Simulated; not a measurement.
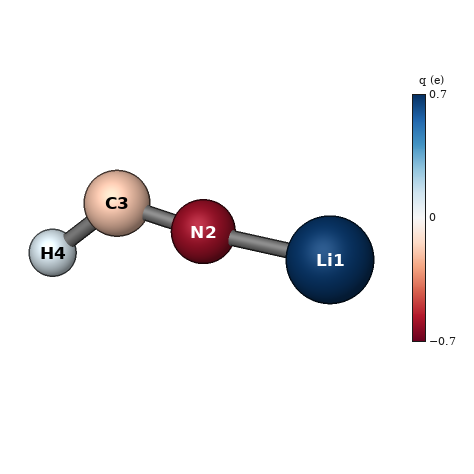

Atoms are coloured by their Mulliken charges. The species is neutral and a spin doublet. The computed structure is the end point of a PBE0-D4/def2-TZVP optimisation. No frequency run is at hand to confirm it as a minimum. Properties computed with UKS PBE0-D4/def2-TZVP.

**Which atom carries the highest charge (most positive or least negative)?**

Li1 (0.68 e).

**And the lowest?**

N2 (−0.60 e).

Give the Mulliken charges atom by atom.

| atom | value (e) |
| --- | --- |
| Li1 | 0.68 |
| N2 | −0.60 |
| C3 | −0.19 |
| H4 | 0.11 |

Mulliken values depend strongly on the basis set and can even reverse the polarity of a bond.

The PBE0-D4/def2-TZVP relaxation behind this (4 atoms in its input) took 14 s (wall time) on 2 threads of AMD EPYC 7B13. The host was shared, and the program was a development build.
